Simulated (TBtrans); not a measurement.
# Conductance against thickness: layers of Al in Nb(100), on the host's sites

Runs of layers of Al in Nb(100), on the host's sites, by PBEsol in SIESTA and TBtrans, DZP basis; each point is a run of its own. The atoms stand where they were built, without relaxation. Both spins are treated alike.

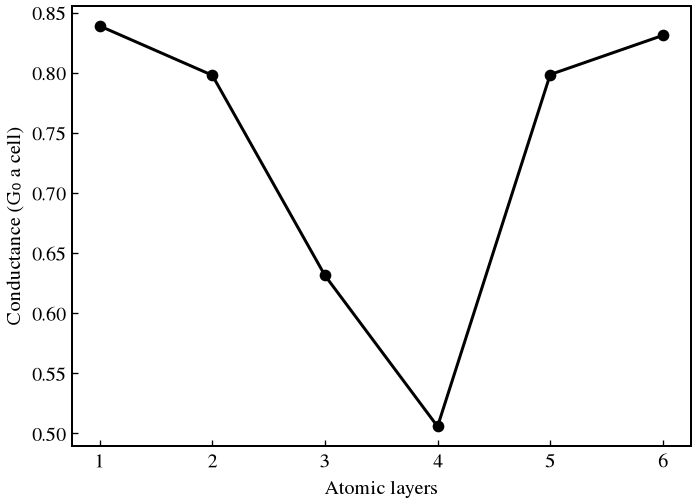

With one layer the conductance is 0.839 G₀ a cell, with six it is 0.831. In the plane the film is squeezed or stretched to the host's lattice.

Unless a measurement is named, the values are calculated.

Wall times in the study that this comes from, which may hold more runs than are used here (TBtrans, transmission, PBEsol, k-mesh 8×8×2, basis DZP, transverse mesh 16×16), all on 4 MPI ranks of Arm Neoverse V2, shared host:

| formula | atoms | wall time |
| --- | --- | --- |
| Nb13Al | 14 | 84 s |
| Nb6Al | 14 | 81 s |
| Nb13Al3 | 16 | 82 s |
| Nb3Al | 16 | 81 s |
| Nb13Al5 | 18 | 83 s |
| Nb2Al | 18 | 83 s |

Each time is that of one step. Some steps read the files of earlier runs, which need not all be listed here.
